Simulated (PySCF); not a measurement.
```csv
atom,x (Å),y (Å),z (Å)
C,-3.0289,1.1960,-0.5773
C,-2.1563,-0.0590,-0.5630
C,-2.7872,-1.1442,0.3121
N,-0.8232,0.2799,-0.1254
Si,0.5612,-0.6382,-0.5570
N,1.8670,0.2119,0.1888
Si,3.5337,-0.2596,0.1830
N,4.5160,0.7289,1.1982
H,-2.5776,1.9560,-1.2093
H,-3.1251,1.5956,0.4307
H,-4.0219,0.9676,-0.9558
H,-2.0608,-0.4424,-1.5835
H,-2.8755,-0.7932,1.3388
H,-3.7777,-1.4039,-0.0531
H,-2.1633,-2.0339,0.3033
H,-0.8402,0.6799,0.8025
H,0.6474,-2.0214,-0.0664
H,0.6005,-0.6378,-2.0251
H,1.6975,1.1956,0.3283
H,4.1300,-0.1454,-1.1502
H,3.5873,-1.6111,0.7289
H,4.3096,0.7607,2.1833
H,4.7827,1.6451,0.8780
```

Geometry: GFN2-xTB.

Level of theory: PySCF 2.14.0, PBE0/pcSseg-1, SCF density, gas phase, non-relativistic.

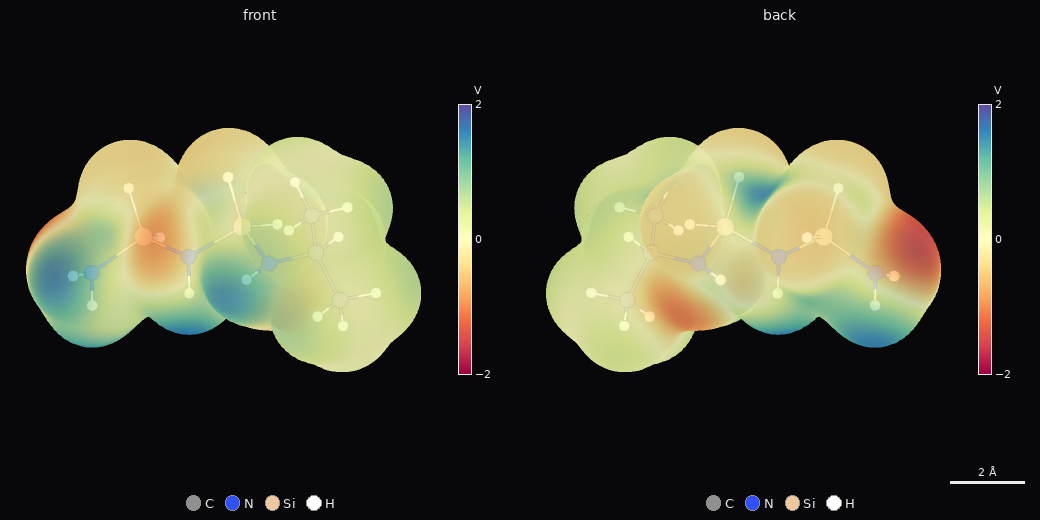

C₃H₁₅N₃Si₂. The molecular electrostatic potential painted on the density surface at 0.002 e/bohr³, seen from the front and from behind; the colour scale runs from red (negative) to blue (positive).

**Describe the electrostatic potential map.**

The most negative region (about −1.5 V, or −35 kcal/mol for a unit charge) lies over N8, the most positive (about +1.6 V, or +37 kcal/mol for a unit charge) over the H and Si atoms. N8 is a likely acceptor of a hydrogen bond.

Time and hardware: the PBE0/pcSseg-1 NMR shielding run behind this (23 atoms in its input) took 1.7 min on one thread of Arm Neoverse N1, with a peak memory of 1.1 GiB. The host was shared with other jobs, which can slow a run.
